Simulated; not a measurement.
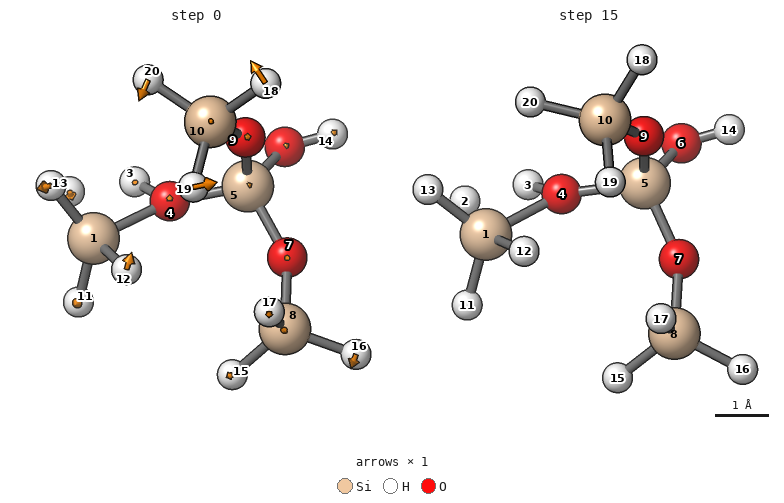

The structure of Si4H12O4 before (left) and after (right) a constrained relaxation, at one scale. The orange arrows give the displacements, at their true length.

Style: ball-and-stick. Shown from a free direction.

The reaction that was planned forms Si1–O4, H2–H3 and breaks Si1–H2, H3–O4 (atoms numbered from 1 in input order).

Computed with RKS PBE0-D4/def2-SVP. (held fixed: the distance between atoms 1 (Si) and 4 (O), the distance between atoms 2 (H) and 3 (H), the distance between atoms 1 (Si) and 2 (H), the distance between atoms 3 (H) and 4 (O), counting from 1; force threshold 0.04 eV/Å; at most 150 steps)

> Summarise the run.

Over 12 accepted moves (15 points after the start) the energy falls by 50.0 kJ/mol. Largest force component left free by the constraints: 1.4 eV/Å at the start, 0.022 eV/Å at the end. The line search rejected the trial steps at points 3, 7, 12 of the run, counted from 0. The forces were under the threshold at step 6 (counted from 0), but the run went on from there. The largest move after the best rigid fit is that of H19, 0.56 Å. By element the largest moves are H 0.56 Å, O 0.14 Å, Si 0.14 Å. Among the contacts that change: O4–Si5 1.625 → 1.698 Å, O7–Si8 1.629 → 1.670 Å, Si1–H11 1.454 → 1.489 Å, Si1–H12 1.497 → 1.530 Å. Among the angles between lasting bonds that change: H11–Si1–H13 134.3° → 117.0°, O4–Si1–H11 108.2° → 118.6°, O4–Si1–H13 110.6° → 118.6°. Among other motions, groups turn about O9–Si10 by about 30°.

Cost: the PBE0-D4/def2-SVP run behind this (20 atoms in its input) needed 36 s of wall time on one NVIDIA H100 GPU, with 4 threads of AMD EPYC 7R13. Command: `dft run in.yaml --threads 4 --pin off --events-out ev --progress --plain --max-ram 46080MiB --backend cuda --devices 0, --max-vram 37GiB`. The host and GPU were shared, and the program was a development build.
